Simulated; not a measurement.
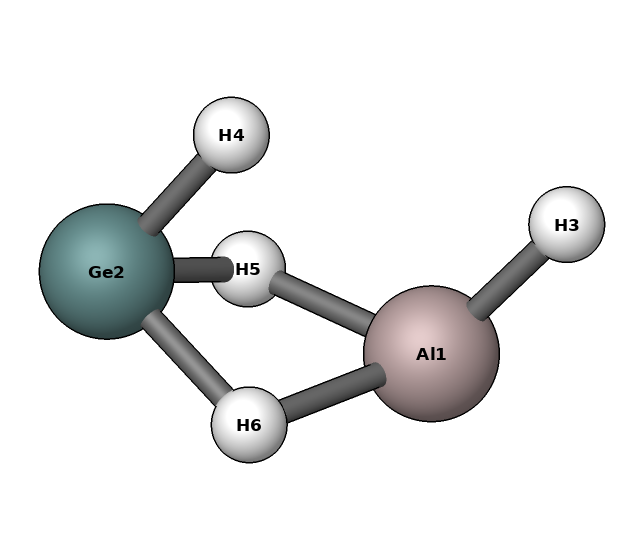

The questions are on Mulliken charges. Charge 0, doublet. The geometry was computed by an optimisation with PBE0-D4/def2-TZVP. No frequency run is at hand to confirm it as a minimum. Level of theory: UKS PBE0-D4/def2-TZVP.

List the Mulliken charges.

```csv
atom,value (e)
Al1,0.10
Ge2,−0.08
H3,−0.08
H4,0.04
H5,0.02
H6,0.02
```

Mulliken values depend strongly on the basis set and can even reverse the polarity of a bond.

Run time: the PBE0-D4/def2-TZVP relaxation behind this (6 atoms in its input) took 39 s of wall time on 2 threads of Intel Xeon Platinum 8488C. The host was shared, and the program was a development build.
